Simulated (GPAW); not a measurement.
# K chain with one Ag atom in line: one junction, four ways to compute it

The conductance of a K chain with one Ag atom in line at zero bias, for electrons of each energy, on one geometry (GPAW), by PBE and DZP basis; PBE and SZP basis; PBE and SZ basis; revPBE and DZP basis. SZ, SZP and DZP are atomic-orbital bases of growing size. The atoms stand where they were built, without relaxation. Both spins are treated alike.

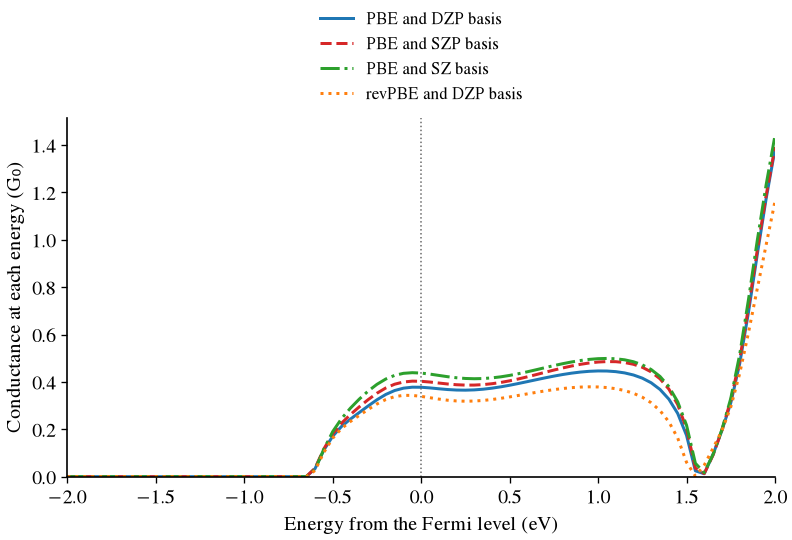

| run | conductance at the Fermi level (G₀ = 2e²/h) |
| --- | --- |
| PBE and DZP basis | 0.377 |
| PBE and SZP basis | 0.403 |
| PBE and SZ basis | 0.437 |
| revPBE and DZP basis | 0.339 |

At the Fermi level the largest conductance, 0.437 G₀ (PBE and SZ basis), is 1.3 times the smallest, 0.339 G₀ (revPBE and DZP basis). Over the whole window the curves differ from the first one by 0.02, 0.04 and 0.06 (root mean square). The largest difference from the first one anywhere in the window is 0.22 G₀.

Measured cost of this study's runs, whether or not they are used above (GPAW, transmission, K10Ag, 11 atoms, k-mesh 1×1×2, transverse mesh 1×1), all on 1 thread of Arm Neoverse V2, shared host:

| level | basis | wall time |
| --- | --- | --- |
| PBE, LCAO | dzp | 76 s |
| PBE, LCAO | szp(dzp) | 59 s |
| PBE, LCAO | sz(dzp) | 43 s |
| revPBE, LCAO | dzp | 80 s |
